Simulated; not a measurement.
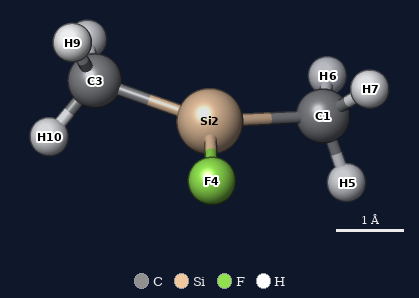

The starting structure (ball-and-stick view, seen at a tilt; atoms are numbered from 1 in the order of the input). Bond lengths as drawn: C–H 1.09 to 1.10 Å, C–Si 1.86 Å and F–Si 1.58 Å.

## Geometry relaxation, with input and output: C$_{2}$H$_{6}$FSi (charge +1)

- system: C$_{2}$H$_{6}$FSi, charge +1, SMILES C[Si+](C)F
- method: RKS PBE0-D4/def2-SVP

It belongs to a series of runs on one base structure; here: end point A relaxed. Figures and captions count atoms from 1; the log counts them from 0 in places.

The input
```yaml
crystal:
  periodic: [false, false, false]
  atoms:
    - { symbol: C, position_ang: [-0.93165, 1.34136, -0.69247] }
    - { symbol: Si, position_ang: [0.10608, -0.16697, -0.34321] }
    - { symbol: C, position_ang: [0.81615, -1.15997, 1.06537] }
    - { symbol: F, position_ang: [0.53167, -0.83419, -1.7158] }
    - { symbol: H, position_ang: [-1.82365, 1.06459, -1.26553] }
    - { symbol: H, position_ang: [-1.2622, 1.86676, 0.2044] }
    - { symbol: H, position_ang: [-0.37258, 2.05289, -1.31076] }
    - { symbol: H, position_ang: [0.56607, -0.76757, 2.05179] }
    - { symbol: H, position_ang: [1.90846, -1.20143, 0.98923] }
    - { symbol: H, position_ang: [0.46164, -2.19547, 1.01698] }
total_charge: 1
basis:
  gaussian: { orbitals: def2-SVP }
hamiltonian:
  xc: pbe0
  dispersion: d4
relax:
  f_tol: 0.015
  max_steps: 40
```

Machine: 1 thread of Arm Neoverse V1, 24 GiB of memory available, shared host.

Command:
```bash
dft run input.yaml --threads 1 --pin off --max-ram 2048MiB --backend cpu --events-out ev --progress --plain --runs-dir out
```

Output
```
The last accepted step is kept in [file] (removed where the run ends without a failure and the disk answers)
Engine: dft, aarch64-unknown-linux-gnu
Functional definition: PBE0
  parameter a = 0.25
  parameter kappa = 0.804
  parameter beta = 0.06672455060314922
  exchange = (1 - a)*pbe_x(kappa = kappa, mu = beta*pi^2/3) + a*exact_x
  correlation = pbe_c(beta = beta)
959 factors; integrals over basis functions are off by at most 4.3e-4 eV
mean field evaluation 1: about -12731.5515 eV, gradient 8.2e1 eV
mean field evaluation 2: about -12722.5011 eV, gradient 1.1e2 eV
mean field evaluation 4: about -12745.4088 eV, gradient 3.1e0 eV
mean field evaluation 8: about -12745.4360 eV, gradient 6.2e-3 eV
mean field -12745.43596841 eV, -468.3861326721 hartree, gradient 6.4e-5 eV, S^2 0.000000; 0 other end points of the search recorded, 0 dependent functions left out
the calculation of the forces begins
reference -12745.43599076 eV, -468.3861334937 hartree; 20, 20 occupied and 70, 70 virtual orbitals, 959 factors
relax step   1: F+E_penalty+E_count = -12745.55491107 eV  Δ(F+E_penalty+E_count) = +0.000e0 eV  max|allowed force component| = 7.593e-1 eV/Å  Δτ_max = 0.0000 Å  (23 SCF iters, accepted)
these checks for a lower state are left out or cut short: starts, cluster_reference, orbital_swaps, neighbouring_geometries, increment
959 factors; integrals over basis functions are off by at most 4.3e-4 eV
mean field evaluation 16: about -12745.5497 eV, gradient 3.1e-2 eV
mean field -12745.55382769 eV, -468.3904639209 hartree, gradient 5.2e-5 eV, S^2 0.000000; 0 other end points of the search recorded, 0 dependent functions left out
the calculation of the forces begins
reference -12745.55384993 eV, -468.3904647384 hartree; 20, 20 occupied and 70, 70 virtual orbitals, 959 factors
relax step   2: F+E_penalty+E_count = -12745.67403306 eV  Δ(F+E_penalty+E_count) = -1.191e-1 eV  max|allowed force component| = 3.900e-1 eV/Å  Δτ_max = 0.1023 Å  (23 SCF iters, accepted)
these checks for a lower state are left out or cut short: starts, cluster_reference, orbital_swaps, neighbouring_geometries, increment
959 factors; integrals over basis functions are off by at most 4.3e-4 eV
mean field -12745.57737644 eV, -468.3913293217 hartree, gradient 4.6e-5 eV, S^2 0.000000; 0 other end points of the search recorded, 0 dependent functions left out
the calculation of the forces begins
reference -12745.57739855 eV, -468.3913301342 hartree; 20, 20 occupied and 70, 70 virtual orbitals, 959 factors
relax step   3: F+E_penalty+E_count = -12745.69857894 eV  Δ(F+E_penalty+E_count) = -2.455e-2 eV  max|allowed force component| = 1.001e-1 eV/Å  Δτ_max = 0.0906 Å  (23 SCF iters, accepted)
these checks for a lower state are left out or cut short: starts, cluster_reference, orbital_swaps, neighbouring_geometries, increment
959 factors; integrals over basis functions are off by at most 4.3e-4 eV
mean field -12745.58053717 eV, -468.3914454762 hartree, gradient 4.9e-5 eV, S^2 0.000000; 0 other end points of the search recorded, 0 dependent functions left out
the calculation of the forces begins
reference -12745.58055924 eV, -468.3914462872 hartree; 20, 20 occupied and 70, 70 virtual orbitals, 959 factors
relax step   4: F+E_penalty+E_count = -12745.70185958 eV  Δ(F+E_penalty+E_count) = -3.281e-3 eV  max|allowed force component| = 6.510e-2 eV/Å  Δτ_max = 0.0278 Å  (23 SCF iters, accepted)
these checks for a lower state are left out or cut short: starts, cluster_reference, orbital_swaps, neighbouring_geometries, increment
959 factors; integrals over basis functions are off by at most 4.4e-4 eV
mean field evaluation 32: about -12745.5815 eV, gradient 5.6e-2 eV
mean field -12745.58146382 eV, -468.3914795300 hartree, gradient 4.0e-5 eV, S^2 0.000000; 0 other end points of the search recorded, 0 dependent functions left out
the calculation of the forces begins
reference -12745.58148586 eV, -468.3914803400 hartree; 20, 20 occupied and 70, 70 virtual orbitals, 959 factors
relax step   5: F+E_penalty+E_count = -12745.70285563 eV  Δ(F+E_penalty+E_count) = -9.960e-4 eV  max|allowed force component| = 3.400e-2 eV/Å  Δτ_max = 0.0270 Å  (25 SCF iters, accepted)
these checks for a lower state are left out or cut short: starts, cluster_reference, orbital_swaps, neighbouring_geometries, increment
959 factors; integrals over basis functions are off by at most 4.4e-4 eV
mean field -12745.58154045 eV, -468.3914823460 hartree, gradient 1.2e-5 eV, S^2 0.000000; 0 other end points of the search recorded, 0 dependent functions left out
the calculation of the forces begins
reference -12745.58156249 eV, -468.3914831560 hartree; 20, 20 occupied and 70, 70 virtual orbitals, 959 factors
relax step   6: F+E_penalty+E_count = -12745.70293449 eV  Δ(F+E_penalty+E_count) = -7.886e-5 eV  max|allowed force component| = 3.184e-3 eV/Å  Δτ_max = 0.0031 Å  (21 SCF iters, accepted)
```

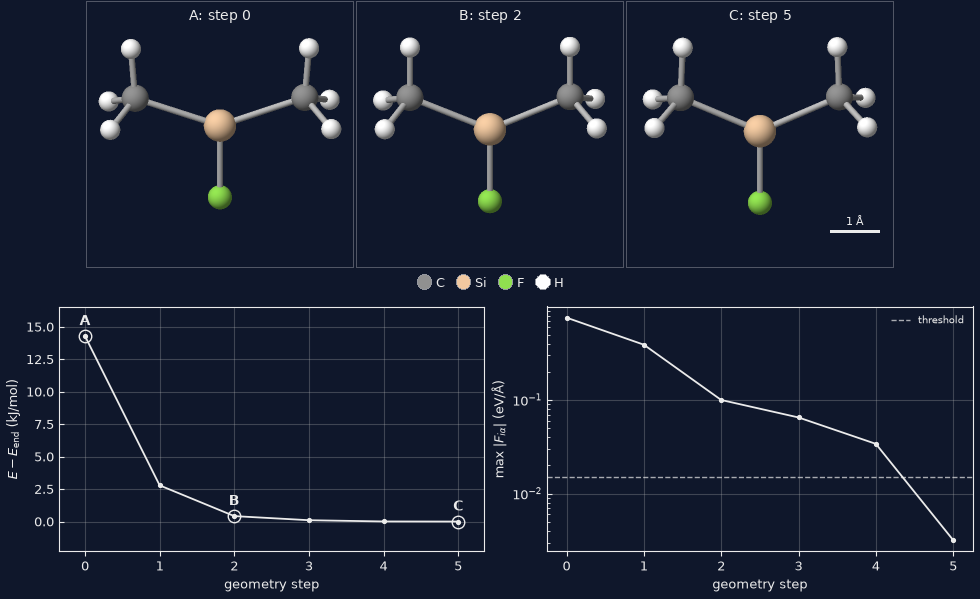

Frames of the relaxation (ball-and-stick view, seen at a tilt) above the curves, on which the letters mark them (the first geometry is step 0 here and step 1 in the log).

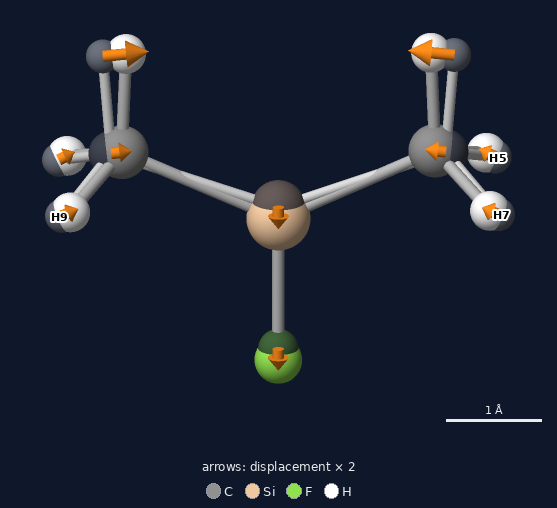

Start (faint) and end (solid) with the displacements as orange arrows, magnified 2 times (ball-and-stick view, seen at a tilt). The two geometries are laid on each other by the best rigid fit. The largest moves after the best rigid fit, 0.25 Å, are those of H6 and H8. By element the largest moves are H 0.25 Å, Si 0.12 Å, F 0.12 Å, C 0.11 Å. Among the contacts that change: C1–Si2 1.864 → 1.812 Å, C1–H5 1.096 → 1.105 Å, C1–H6 1.091 → 1.100 Å. Among the angles that change: C1–Si2–C3 141.7° → 131.2°, C1–Si2–F4 109.1° → 114.4°, H5–C1–H6 107.8° → 109.8°. After 5 geometry steps the energy has fallen by 14.3 kJ/mol. Largest force component: 0.76 eV/Å at the start, 0.0032 eV/Å at the end. (Atoms are counted from 1 in the order of the input.)

```
959 factors; integrals over basis functions are off by at most 4.4e-4 eV
mean field -12745.58154045 eV, -468.3914823460 hartree, gradient 1.2e-5 eV, S^2 0.000000; 1 other end points of the search recorded, 0 dependent functions left out
the calculation of the forces begins
reference -12745.58156249 eV, -468.3914831560 hartree; 20, 20 occupied and 70, 70 virtual orbitals, 959 factors
Total energy: -12745.70295653 eV, -468.3959443049 hartree
Atom 0 at    -0.880025     1.268597    -0.625097 Å, force     0.001614    -0.002674     0.000413 eV/Å
Atom 1 at     0.139180    -0.218711    -0.449603 Å, force    -0.000630     0.001935     0.003184 eV/Å
Atom 2 at     0.757267    -1.075449     1.022005 Å, force    -0.001345     0.001369    -0.002480 eV/Å
Atom 3 at     0.563874    -0.886237    -1.821801 Å, force     0.000192    -0.000592    -0.000865 eV/Å
Atom 4 at    -1.798066     1.015612    -1.186435 Å, force    -0.000621     0.001043    -0.000290 eV/Å
Atom 5 at    -1.147303     1.703566     0.349143 Å, force     0.000137    -0.000150    -0.000683 eV/Å
Atom 6 at    -0.334471     2.014256    -1.231758 Å, force    -0.000739     0.000918    -0.000391 eV/Å
Atom 7 at     0.436989    -0.582883     1.951835 Å, force     0.000207    -0.000411    -0.000584 eV/Å
Atom 8 at     1.861123    -1.116902     0.981425 Å, force     0.000498    -0.000768     0.000862 eV/Å
Atom 9 at     0.401423    -2.121848     1.010285 Å, force     0.000689    -0.000671     0.000834 eV/Å
Dipole moment:    -0.157523     0.247363     0.508656 e Å
```

Trajectory as extended XYZ (Å, eV, eV/Å), 6 frames, from step=1 to step=6
```
10
Properties=species:S:1:pos:R:3:forces:R:3 step=1 energy=-12745.55491
C    -0.9316    1.3414   -0.6925    0.3941  -0.5427   0.6690
Si    0.1061   -0.1670   -0.3432    0.0059  -0.0006  -0.0022
C     0.8162   -1.1600    1.0654   -0.5217   0.7593  -0.2465
F     0.5317   -0.8342   -1.7158    0.0429  -0.0691  -0.1411
H    -1.8236    1.0646   -1.2655   -0.1610  -0.3197  -0.1993
H    -1.2622    1.8668    0.2044   -0.0381   0.0726   0.3778
H    -0.3726    2.0529   -1.3108    0.3440   0.0192  -0.2094
H     0.5661   -0.7676    2.0518   -0.1599   0.2384   0.2620
H     1.9085   -1.2014    0.9892    0.3021   0.0986  -0.2612
H     0.4616   -2.1955    1.0170   -0.2082  -0.2560  -0.2492
10
Properties=species:S:1:pos:R:3:forces:R:3 step=2 energy=-12745.67403
C    -0.9088    1.3094   -0.6508    0.2594  -0.3629   0.2882
Si    0.1206   -0.1886   -0.3884   -0.0463   0.0663   0.1419
C     0.7845   -1.1141    1.0523   -0.2701   0.3900  -0.2419
F     0.5458   -0.8571   -1.7624   -0.0004   0.0020   0.0033
H    -1.8004    1.0104   -1.2271   -0.0387  -0.0071  -0.0800
H    -1.2208    1.8085    0.2776    0.0365  -0.0510   0.0494
H    -0.3298    2.0126   -1.2727    0.0147   0.0315  -0.0804
H     0.5096   -0.6860    2.0267   -0.0425   0.0612  -0.0289
H     1.8831   -1.1436    0.9582    0.0719  -0.0453  -0.0264
H     0.4161   -2.1516    0.9866    0.0155  -0.0848  -0.0253
10
Properties=species:S:1:pos:R:3:forces:R:3 step=3 energy=-12745.69858
C    -0.8887    1.2810   -0.6287    0.0203  -0.0304   0.0567
Si    0.1283   -0.2025   -0.4157    0.0365  -0.0445  -0.1001
C     0.7635   -1.0841    1.0333   -0.0409   0.0536  -0.0030
F     0.5544   -0.8703   -1.7897   -0.0105   0.0133   0.0294
H    -1.7901    0.9994   -1.2043   -0.0040   0.0513   0.0096
H    -1.1770    1.7461    0.3266    0.0092  -0.0167  -0.0488
H    -0.3224    2.0000   -1.2493   -0.0453   0.0213   0.0108
H     0.4636   -0.6198    1.9853    0.0177  -0.0276  -0.0409
H     1.8662   -1.1215    0.9566   -0.0129  -0.0246   0.0424
H     0.4023   -2.1283    0.9858    0.0299   0.0044   0.0438
10
Properties=species:S:1:pos:R:3:forces:R:3 step=4 energy=-12745.70186
C    -0.8835    1.2735   -0.6249   -0.0098   0.0207  -0.0244
Si    0.1353   -0.2102   -0.4336    0.0116  -0.0375  -0.0651
C     0.7590   -1.0777    1.0273    0.0211  -0.0250   0.0074
F     0.5596   -0.8790   -1.8072   -0.0102   0.0208   0.0399
H    -1.7931    1.0074   -1.1953    0.0056   0.0201   0.0170
H    -1.1627    1.7254    0.3385    0.0097  -0.0138  -0.0149
H    -0.3298    2.0066   -1.2409   -0.0226   0.0048   0.0185
H     0.4504   -0.6011    1.9696    0.0028  -0.0035  -0.0222
H     1.8627   -1.1207    0.9689   -0.0172  -0.0030   0.0236
H     0.4020   -2.1242    0.9977    0.0089   0.0164   0.0203
10
Properties=species:S:1:pos:R:3:forces:R:3 step=5 energy=-12745.70286
C    -0.8800    1.2686   -0.6248   -0.0212   0.0113  -0.0207
Si    0.1365   -0.2197   -0.4484    0.0340   0.0055  -0.0261
C     0.7572   -1.0752    1.0221    0.0074  -0.0298   0.0082
F     0.5643   -0.8855   -1.8211   -0.0120   0.0047   0.0187
H    -1.7977    1.0165   -1.1880    0.0063   0.0039   0.0106
H    -1.1484    1.7049    0.3485   -0.0009  -0.0024   0.0005
H    -0.3341    2.0140   -1.2322    0.0008  -0.0120   0.0092
H     0.4382   -0.5837    1.9530   -0.0024  -0.0004  -0.0010
H     1.8614   -1.1174    0.9806   -0.0126   0.0072  -0.0043
H     0.4026   -2.1224    1.0102    0.0006   0.0120   0.0049
10
Properties=species:S:1:pos:R:3:forces:R:3 step=6 energy=-12745.70293
C    -0.8800    1.2686   -0.6251    0.0016  -0.0027   0.0004
Si    0.1392   -0.2187   -0.4496   -0.0006   0.0019   0.0032
C     0.7573   -1.0754    1.0220   -0.0013   0.0014  -0.0025
F     0.5639   -0.8862   -1.8218    0.0002  -0.0006  -0.0009
H    -1.7981    1.0156   -1.1864   -0.0006   0.0010  -0.0003
H    -1.1473    1.7036    0.3491    0.0001  -0.0001  -0.0007
H    -0.3345    2.0143   -1.2318   -0.0007   0.0009  -0.0004
H     0.4370   -0.5829    1.9518    0.0002  -0.0004  -0.0006
H     1.8611   -1.1169    0.9814    0.0005  -0.0008   0.0009
H     0.4014   -2.1218    1.0103    0.0007  -0.0007   0.0008
```

Key numbers

| quantity | value |
| --- | --- |
| outcome | converged |
| total energy | −12745.7030 eV |
| mean-field energy | −12745.5816 eV |
| largest force (length of the vector) at the end | 0.004 eV/Å |
| wall time | 22 s |
| peak memory | 0.17 GiB |
